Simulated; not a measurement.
# Ca on W(110): change of the work function, part 2 of 4

Wanted: Δφ(θ) for Ca/W(110), starting from the hollow site.

Plane-wave DFT, PBE, built-in PAW.

So far, work function, upper face (eV): step 2 (the clean slab) 4.84.

### 3. Adsorbate added, k-mesh 4×4×1, coverage 0.111 ML

System of this step: CaW36 (Ca/W(110)). The cell holds 37 atoms: 36 W and 1 Ca. Cell: a = 8.210 Å, b = 8.210 Å, c = 27.831 Å, α = 90.0°, β = 90.0°, γ = 70.5°. Vacuum lies along c.

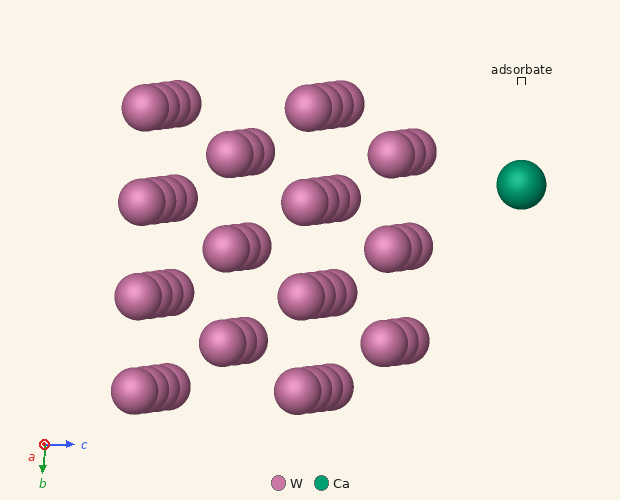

The cell of this step (tungsten pink, calcium teal). Some periodic images of atoms are drawn too.

The clean slab as it ended is repeated in the plane and the adsorbate is set on one face; the cell's size fixes the coverage, and the k-mesh shrinks with it to keep the sampling density about even. Adsorbate and upper layers relax, since the dipole depends on the height.

input.yaml reads:

```yaml
crystal:
  lattice:
    - [6.7033722855, -4.74, 0.0]
    - [6.7033722855, 4.74, 0.0]
    - [0.0, 0.0, 27.8312890161]
  atoms:
    - { symbol: W, position: [0.0, 0.0, 0.323377045] }
    - { symbol: W, position: [0.1666666667, 0.1666666667, 0.4036628495] }
    - { symbol: W, position: [0.0, 0.0, 0.485309634] }
    - { symbol: W, position: [0.1666666667, 0.1666666667, 0.5640759779] }
    - { symbol: W, position: [0.0, 0.3333333333, 0.323377045] }
    - { symbol: W, position: [0.1666666667, 0.5, 0.4036628495] }
    - { symbol: W, position: [0.0, 0.3333333333, 0.485309634] }
    - { symbol: W, position: [0.1666666667, 0.5, 0.5640759779] }
    - { symbol: W, position: [0.0, 0.6666666667, 0.323377045] }
    - { symbol: W, position: [0.1666666667, 0.8333333333, 0.4036628495] }
    - { symbol: W, position: [0.0, 0.6666666667, 0.485309634] }
    - { symbol: W, position: [0.1666666667, 0.8333333333, 0.5640759779] }
    - { symbol: W, position: [0.3333333333, 0.0, 0.323377045] }
    - { symbol: W, position: [0.5, 0.1666666667, 0.4036628495] }
    - { symbol: W, position: [0.3333333333, 0.0, 0.485309634] }
    - { symbol: W, position: [0.5, 0.1666666667, 0.5640759779] }
    - { symbol: W, position: [0.3333333333, 0.3333333333, 0.323377045] }
    - { symbol: W, position: [0.5, 0.5, 0.4036628495] }
    - { symbol: W, position: [0.3333333333, 0.3333333333, 0.485309634] }
    - { symbol: W, position: [0.5, 0.5, 0.5640759779] }
    - { symbol: W, position: [0.3333333333, 0.6666666667, 0.323377045] }
    - { symbol: W, position: [0.5, 0.8333333333, 0.4036628495] }
    - { symbol: W, position: [0.3333333333, 0.6666666667, 0.485309634] }
    - { symbol: W, position: [0.5, 0.8333333333, 0.5640759779] }
    - { symbol: W, position: [0.6666666667, 0.0, 0.323377045] }
    - { symbol: W, position: [0.8333333333, 0.1666666667, 0.4036628495] }
    - { symbol: W, position: [0.6666666667, 0.0, 0.485309634] }
    - { symbol: W, position: [0.8333333333, 0.1666666667, 0.5640759779] }
    - { symbol: W, position: [0.6666666667, 0.3333333333, 0.323377045] }
    - { symbol: W, position: [0.8333333333, 0.5, 0.4036628495] }
    - { symbol: W, position: [0.6666666667, 0.3333333333, 0.485309634] }
    - { symbol: W, position: [0.8333333333, 0.5, 0.5640759779] }
    - { symbol: W, position: [0.6666666667, 0.6666666667, 0.323377045] }
    - { symbol: W, position: [0.8333333333, 0.8333333333, 0.4036628495] }
    - { symbol: W, position: [0.6666666667, 0.6666666667, 0.485309634] }
    - { symbol: W, position: [0.8333333333, 0.8333333333, 0.5640759779] }
    - { symbol: Ca, position: [0.28, 0.28, 0.676622955] }
kpoints:
  mp_grid: { grid: [4, 4, 1] }
hamiltonian:
  xc: pbe
scf:
  occupations: { method: fermi_dirac, width: 0.1 }
  convergence: { dr2_threshold: 1.0e-08 }
efield:
  axis: 3
  dipole_correction: true
  ramp_position: 0.97
  ramp_width: 0.06
relax:
  f_tol: 0.02
  max_steps: 60
  constraints:
    - { sites: [0, 1, 4, 5, 8, 9, 12, 13, 16, 17, 20, 21, 24, 25, 28, 29, 32, 33] }
output:
  write_potential: true
  write_density: true
  volumetric_format: npy
```

Run with:

```console
dft run input.yaml --threads 4 --pin off --max-ram 16384MiB --backend cpu --events-out ev --progress --plain --runs-dir out
```

Numbers of over 12 decimals in the logs are rounded to 6 here.

Log:

```text
[...]
Crystal: 37 atoms, lattice volume = 1768.622 Å³
Basis set: ecut = 420 eV, 34605 PW (Γ), exchange–correlation on 120×120×384 points (8 copies of the dense FFT grid, shifted against one another)
Bands: 309, of which v1, the nominal top of the filled ones, is band 257 counted from 1 (256 counted from 0)
Symmetry: 2 space group operations
[...]
k-points: 7 of 16 (time reversal used)
[...]
SCF iter   1: F=—  HF=-375646.439801 eV  |F-HF|=—  |Δ(HF+E_count)|=         —  Δρ=9.62e-3  dr2=3.94e1  ethr=1.77e-3  p=0.972 e·Å  D=9.94e-2 V/Å  ΔV_dip=-2.77 eV  dr2_dipole=1.52e1  V_vac-E_F(+/−)=2.47/5.24 eV  ⟨swp⟩=13.7  Hψ=13270  notcnv=0
[...]
SCF iter  11: F=-375645.554113 eV  HF=-375645.554113 eV  |F-HF|=2.27e-9  |Δ(HF+E_count)|=   8.50e-9  Δρ=2.60e-7  dr2=4.87e-9  ethr=1.95e-12  p=0.833 e·Å  D=8.52e-2 V/Å  ΔV_dip=-2.37 eV  dr2_dipole=9.88e-10  V_vac-E_F(+/−)=2.53/4.90 eV  ⟨swp⟩=8.7  Hψ=16338  notcnv=0
SCF 1 converged in 11 iterations: F = -375645.554113 eV  dr2 = 4.87e-9
[...]
relax step   1: F+E_penalty+E_count = -375645.55411327 eV  Δ(F+E_penalty+E_count) = +0.000e0 eV  max|allowed force component| = 1.602e0 eV/Å  Δτ_max = 0.0000 Å  (11 SCF iters, accepted)
[...]
SCF iter  10: F=-375645.869904 eV  HF=-375645.869904 eV  |F-HF|=1.46e-9  |Δ(HF+E_count)|=   2.68e-9  Δρ=2.32e-7  dr2=2.94e-9  ethr=1.95e-12  p=0.874 e·Å  D=8.94e-2 V/Å  ΔV_dip=-2.49 eV  dr2_dipole=5.10e-11  V_vac-E_F(+/−)=2.41/4.90 eV  ⟨swp⟩=11.3  Hψ=15403  notcnv=0
SCF 2 converged in 10 iterations: F = -375645.869904 eV  dr2 = 2.94e-9
[...]
relax step   2: F+E_penalty+E_count = -375645.86990398 eV  Δ(F+E_penalty+E_count) = -3.158e-1 eV  max|allowed force component| = 1.357e0 eV/Å  Δτ_max = 0.1948 Å  (10 SCF iters, accepted)
SCF iter   1: F=—  HF=-375646.137477 eV  |F-HF|=—  |Δ(HF+E_count)|=         —  Δρ=2.57e-3  dr2=1.02e0  ethr=7.64e-4  p=0.874 e·Å  D=8.94e-2 V/Å  ΔV_dip=-2.49 eV  dr2_dipole=2.86e-1  V_vac-E_F(+/−)=2.43/4.92 eV  ⟨swp⟩=7.7  Hψ=6410  notcnv=0
[...]
SCF iter  10: F=-375646.093298 eV  HF=-375646.093298 eV  |F-HF|=1.92e-9  |Δ(HF+E_count)|=   5.24e-9  Δρ=1.88e-7  dr2=1.82e-9  ethr=1.95e-12  p=0.862 e·Å  D=8.82e-2 V/Å  ΔV_dip=-2.46 eV  dr2_dipole=2.06e-10  V_vac-E_F(+/−)=2.44/4.89 eV  ⟨swp⟩=11.3  Hψ=14615  notcnv=0
SCF 3 converged in 10 iterations: F = -375646.093298 eV  dr2 = 1.82e-9
[...]
relax step   3: F+E_penalty+E_count = -375646.09329826 eV  Δ(F+E_penalty+E_count) = -2.234e-1 eV  max|allowed force component| = 6.779e-1 eV/Å  Δτ_max = 0.1919 Å  (10 SCF iters, accepted)
[...]
relax step   4: F+E_penalty+E_count = -375646.17004212 eV  Δ(F+E_penalty+E_count) = -7.674e-2 eV  max|allowed force component| = 1.979e-1 eV/Å  Δτ_max = 0.1993 Å  (9 SCF iters, accepted)
[...]
relax step   5: F+E_penalty+E_count = -375646.20916253 eV  Δ(F+E_penalty+E_count) = -3.912e-2 eV  max|allowed force component| = 1.925e-1 eV/Å  Δτ_max = 0.2000 Å  (9 SCF iters, accepted)
[...]
relax step   6: F+E_penalty+E_count = -375646.23332413 eV  Δ(F+E_penalty+E_count) = -2.416e-2 eV  max|allowed force component| = 2.677e-1 eV/Å  Δτ_max = 0.2000 Å  (9 SCF iters, accepted)
[...]
relax step   7: F+E_penalty+E_count = -375646.23915490 eV  Δ(F+E_penalty+E_count) = -5.831e-3 eV  max|allowed force component| = 2.377e-1 eV/Å  Δτ_max = 0.1974 Å  (9 SCF iters, accepted)
SCF iter   1: F=—  HF=-375646.250353 eV  |F-HF|=—  |Δ(HF+E_count)|=         —  Δρ=8.28e-4  dr2=5.66e-2  ethr=5.57e-5  p=0.829 e·Å  D=8.48e-2 V/Å  ΔV_dip=-2.36 eV  dr2_dipole=1.63e-2  V_vac-E_F(+/−)=2.53/4.89 eV  ⟨swp⟩=5.3  Hψ=4984  notcnv=0
[...]
SCF iter   8: F=-375646.249893 eV  HF=-375646.249893 eV  |F-HF|=8.32e-9  |Δ(HF+E_count)|=   7.74e-8  Δρ=4.32e-7  dr2=8.99e-9  ethr=1.95e-12  p=0.815 e·Å  D=8.33e-2 V/Å  ΔV_dip=-2.32 eV  dr2_dipole=1.65e-10  V_vac-E_F(+/−)=2.57/4.89 eV  ⟨swp⟩=11.9  Hψ=16172  notcnv=0
SCF 8 converged in 8 iterations: F = -375646.249893 eV  dr2 = 8.99e-9
relax step   8: F+E_penalty+E_count = -375646.24989329 eV  Δ(F+E_penalty+E_count) = -1.074e-2 eV  max|allowed force component| = 1.481e-2 eV/Å  Δτ_max = 0.0553 Å  (8 SCF iters, accepted)
NSCF: frozen V_eff on 7 k-points
[...]
SCF converged after 8 iterations
Free energy (F): -375646.249893 eV
[...]
Internal energy: -375645.334574 eV  (E = F + TS)
E sigma→0 (E₀):  -375645.792234 eV
Entropy (-TS):   -0.915319 eV (-24.738 meV/atom)
Fermi energy:    5.024137 eV
Dipole field:    D = 0.083340 V/Å  (p = 0.814567 e·Å, saw-weighted, corrected)
Work function:   Φ+ = 2.5692 eV   Φ− = 4.8887 eV
[...]
--- Forces (eV/Å), atoms counted from 1 ---
  atom   1  W      0.00017443     0.00000000     0.36408670
  atom   2  W     -0.04652371     0.00000000    -0.36523582
  atom   3  W     -0.00549306     0.00000000     0.00767255
  atom   4  W     -0.00752921     0.00000000     0.00001364
  atom   5  W      0.00387066     0.00449864     0.36515976
  atom   6  W     -0.00185540     0.00226134    -0.36574037
  atom   7  W      0.00363957     0.00134823    -0.00221194
  atom   8  W     -0.00394780     0.01114641     0.00380860
  atom   9  W     -0.00032386    -0.00200372     0.37938811
  atom  10  W     -0.00366813    -0.00959261    -0.35520467
  atom  11  W      0.00218577    -0.00687465     0.00375698
  atom  12  W     -0.00094810    -0.00770805    -0.00359721
  atom  13  W      0.00387066    -0.00449864     0.36515976
  atom  14  W     -0.00185540    -0.00226134    -0.36574037
  atom  15  W      0.00363957    -0.00134823    -0.00221194
  atom  16  W     -0.00394780    -0.01114641     0.00380860
  atom  17  W     -0.00008375     0.00000000     0.34055250
  atom  18  W      0.04401533     0.00000000    -0.36752685
  atom  19  W     -0.00209924     0.00000000     0.00309898
  atom  20  W      0.00913681     0.00000000    -0.00452180
  atom  21  W     -0.00343448     0.00483769     0.36549566
  atom  22  W      0.00107867     0.00945306    -0.35394253
  atom  23  W      0.00294108     0.00445441     0.00417968
  atom  24  W      0.00147437     0.00550862     0.00027642
  atom  25  W     -0.00032386     0.00200372     0.37938811
  atom  26  W     -0.00366813     0.00959261    -0.35520467
  atom  27  W      0.00218577     0.00687465     0.00375698
  atom  28  W     -0.00094810     0.00770805    -0.00359721
  atom  29  W     -0.00343448    -0.00483769     0.36549566
  atom  30  W      0.00107867    -0.00945306    -0.35394253
  atom  31  W      0.00294108    -0.00445441     0.00417968
  atom  32  W      0.00147437    -0.00550862     0.00027642
  atom  33  W      0.00032616     0.00000000     0.36409039
  atom  34  W     -0.00144557     0.00000000    -0.40408361
  atom  35  W      0.00952877     0.00000000     0.00552585
  atom  36  W     -0.00431891     0.00000000    -0.01158240
  atom  37  Ca     0.00226511     0.00000000    -0.01480910
  max |Σ_I F_I| component: 2.22e-5 eV/Å
--- Band table (eV; the first three rows and the last of 7) ---
  k-point 0: bands = [... 253 lower, 4.7310, 4.7397, 4.8291, 4.8333, 5.3086, 5.5395, 5.5464, 5.8233, ... 48 higher]
  k-point 1: bands = [... 253 lower, 4.9598, 4.9753, 5.0167, 5.0544, 5.0796, 5.1804, 5.2762, 5.3020, ... 48 higher]
  k-point 2: bands = [... 253 lower, 4.9689, 5.0076, 5.0133, 5.0655, 5.0779, 5.1778, 5.2454, 5.2619, ... 48 higher]
  k-point 6: bands = [... 253 lower, 4.5572, 4.6046, 4.7592, 4.8098, 4.8471, 4.8838, 4.8969, 5.0027, ... 48 higher]
--- Relaxed structure (8 steps of the walk, 8 accepted, 0 SCFs on fresh bases) ---
  F+E_penalty+E_count = -375646.24989329 eV   max|allowed force component| = 1.481e-2 eV/Å
  atoms:
    - { symbol: W, position: [0.0, 0.0, 0.323377] }
    - { symbol: W, position: [0.1666666667, 0.1666666667, 0.403663] }
    - { symbol: W, position: [0.000300161, 0.000300161, 0.485419] }
    - { symbol: W, position: [0.167554, 0.167554, 0.565026] }
    - { symbol: W, position: [-2.7755575615628914e-17, 0.333333, 0.323377] }
    - { symbol: W, position: [0.166667, 0.5, 0.403663] }
    - { symbol: W, position: [-0.000819498, 0.333363, 0.485114] }
    - { symbol: W, position: [0.164046, 0.502643, 0.563499] }
    - { symbol: W, position: [0.0, 0.6666666667, 0.323377] }
    - { symbol: W, position: [0.166667, 0.8333333333, 0.403663] }
    - { symbol: W, position: [-0.000468397, 0.667080, 0.484999] }
    - { symbol: W, position: [0.167325, 0.833734, 0.564709] }
    - { symbol: W, position: [0.333333, -2.7755575615628914e-17, 0.323377] }
    - { symbol: W, position: [0.5, 0.166667, 0.403663] }
    - { symbol: W, position: [0.333363, -0.000819498, 0.485114] }
    - { symbol: W, position: [0.502643, 0.164046, 0.563499] }
    - { symbol: W, position: [0.3333333333, 0.3333333333, 0.323377] }
    - { symbol: W, position: [0.5, 0.5, 0.403663] }
    - { symbol: W, position: [0.333320, 0.333320, 0.484747] }
    - { symbol: W, position: [0.499036, 0.499036, 0.565062] }
    - { symbol: W, position: [0.333333, 0.6666666667, 0.323377] }
    - { symbol: W, position: [0.500000, 0.833333, 0.403663] }
    - { symbol: W, position: [0.333258, 0.667383, 0.485106] }
    - { symbol: W, position: [0.499253, 0.832914, 0.564687] }
    - { symbol: W, position: [0.6666666667, 0.0, 0.323377] }
    - { symbol: W, position: [0.8333333333, 0.166667, 0.403663] }
    - { symbol: W, position: [0.667080, -0.000468397, 0.484999] }
    - { symbol: W, position: [0.833734, 0.167325, 0.564709] }
    - { symbol: W, position: [0.6666666667, 0.333333, 0.323377] }
    - { symbol: W, position: [0.833333, 0.500000, 0.403663] }
    - { symbol: W, position: [0.667383, 0.333258, 0.485106] }
    - { symbol: W, position: [0.832914, 0.499253, 0.564687] }
    - { symbol: W, position: [0.6666666667, 0.6666666667, 0.323377] }
    - { symbol: W, position: [0.8333333333, 0.8333333333, 0.403663] }
    - { symbol: W, position: [0.666299, 0.666299, 0.485424] }
    - { symbol: W, position: [0.833344, 0.833344, 0.564080] }
    - { symbol: Ca, position: [0.332853, 0.332853, 0.655225] }
```

Wall time 16 min (4 threads of Intel Xeon Platinum 8175M at 2.50GHz (Skylake/Cascade Lake), shared host); peak memory 10 GiB.

The steps of the relaxation:

| step | energy less that of the first step (eV) | largest force component (eV/Å) |
| --- | --- | --- |
| 1 | 0.0000 | 1.6022 |
| 2 | -0.3158 | 1.3567 |
| 3 | -0.5392 | 0.6779 |
| 4 | -0.6159 | 0.1978 |
| 5 | -0.6551 | 0.1925 |
| 6 | -0.6792 | 0.2677 |
| 7 | -0.6850 | 0.2377 |
| 8 | -0.6958 | 0.0148 |

The run keeps the 2 symmetry operations that it works with, so distortions that break them were not tested.

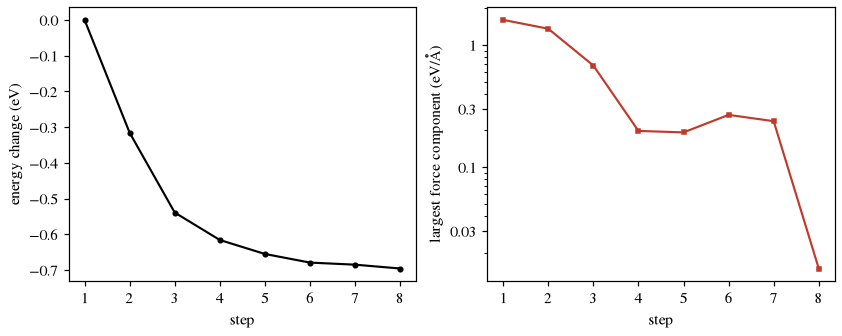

Energy and largest force along the relaxation.

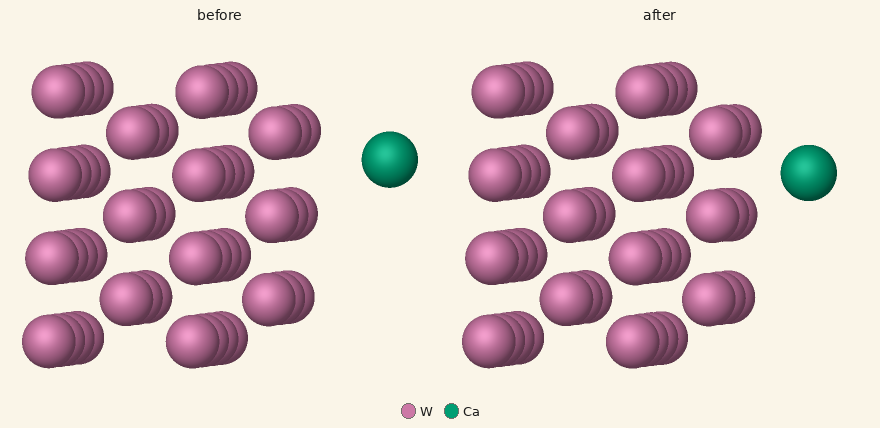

The structure before and after the relaxation, drawn at the same scale.

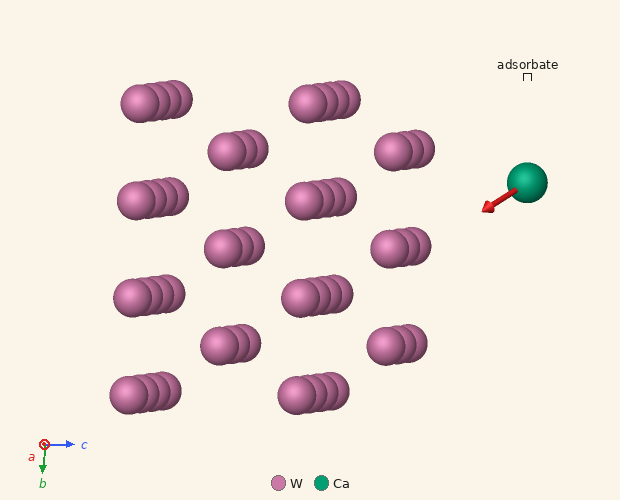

Displacements in the relaxation, exaggerated; the longest in the cell stands for 0.93 Å. Some periodic images of atoms are drawn too.

The atoms that moved most (Å):

| atom | dx | dy | dz | length |
| --- | --- | --- | --- | --- |
| Ca37 | 0.709 | 0.000 | -0.596 | 0.926 |
| W20 | -0.013 | 0.000 | 0.027 | 0.030 |
| W8 | 0.000 | 0.025 | -0.016 | 0.030 |
| W16 | 0.000 | -0.025 | -0.016 | 0.030 |
| W4 | 0.012 | 0.000 | 0.026 | 0.029 |
| W28 | 0.007 | 0.001 | 0.018 | 0.019 |
| W12 | 0.007 | -0.001 | 0.018 | 0.019 |
| W24 | -0.008 | 0.002 | 0.017 | 0.019 |

The relaxed structure:

```
W Ca
1.0
     6.70337   -4.74000    0.00000
     6.70337    4.74000    0.00000
     0.00000    0.00000   27.83129
W Ca
36 1
Direct
  0.00000 0.00000 0.32338
  0.16667 0.16667 0.40366
  0.00030 0.00030 0.48542
  0.16755 0.16755 0.56503
  0.00000 0.33333 0.32338
  0.16667 0.50000 0.40366
  0.99918 0.33336 0.48511
  0.16405 0.50264 0.56350
  0.00000 0.66667 0.32338
  0.16667 0.83333 0.40366
  0.99953 0.66708 0.48500
  0.16732 0.83373 0.56471
  0.33333 0.00000 0.32338
  0.50000 0.16667 0.40366
  0.33336 0.99918 0.48511
  0.50264 0.16405 0.56350
  0.33333 0.33333 0.32338
  0.50000 0.50000 0.40366
  0.33332 0.33332 0.48475
  0.49904 0.49904 0.56506
  0.33333 0.66667 0.32338
  0.50000 0.83333 0.40366
  0.33326 0.66738 0.48511
  0.49925 0.83291 0.56469
  0.66667 0.00000 0.32338
  0.83333 0.16667 0.40366
  0.66708 0.99953 0.48500
  0.83373 0.16732 0.56471
  0.66667 0.33333 0.32338
  0.83333 0.50000 0.40366
  0.66738 0.33326 0.48511
  0.83291 0.49925 0.56469
  0.66667 0.66667 0.32338
  0.83333 0.83333 0.40366
  0.66630 0.66630 0.48542
  0.83334 0.83334 0.56408
  0.33285 0.33285 0.65522
```

Numbers from this step:

| Quantity | Value |
| --- | --- |
| energy at zero smearing | -375645.7922 eV |
| work function, upper face | 2.569 eV |
| work function, lower face | 4.889 eV |
| dipole along the normal | 0.8146 e·Å |
| step between the vacuum levels | -2.319 eV |

Running mean over 2.234 Å of the planar mean; the ramp of the sawtooth is left out. Electron's electrostatic potential energy less the Fermi level against z:

| z (Å) | electron's electrostatic potential energy less the Fermi level (eV) |
| --- | --- |
| 4 | 4.89 |
| 6 | 4.74 |
| 8 | -5.75 |
| 10 | -12.6 |
| 12 | -12.5 |
| 14 | -12.8 |
| 16 | -11.5 |
| 18 | 1.73 |
| 20 | 2.41 |
| 22 | 2.57 |
| 24 | 2.57 |

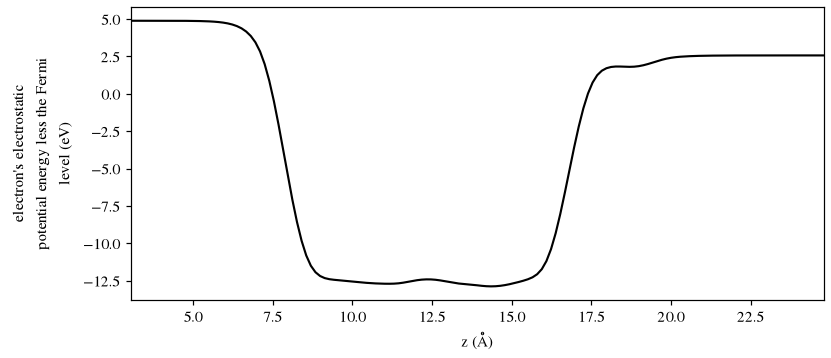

Electron's electrostatic potential energy less the Fermi level, plotted against z.

The relaxation took 8 steps and lowered the energy by 0.70 eV; the largest force on the free atoms ends at 0.015 eV/Å.

The covered face has 2.57 eV, -2.28 eV against the clean one; the bare back face has moved by -0.01 eV, a measure of how thin the slab is.

(Continued in part 3 of 4.)

[Logs are printed without paths, hosts, clocks, repeated set-up lines and the standing remarks that a program may print on its own settings, such as how far it seeks lower states.]

[Hosts, paths, dates, database ids (printed as entryN), source tags and the programs' standing remarks are cut or masked in the printed files.]

[Maps of the electrostatic potential energy from the program leave out the sawtooth potential of an applied field or a dipole correction, so their vacuum need not be flat; planar profiles and work functions include it.]
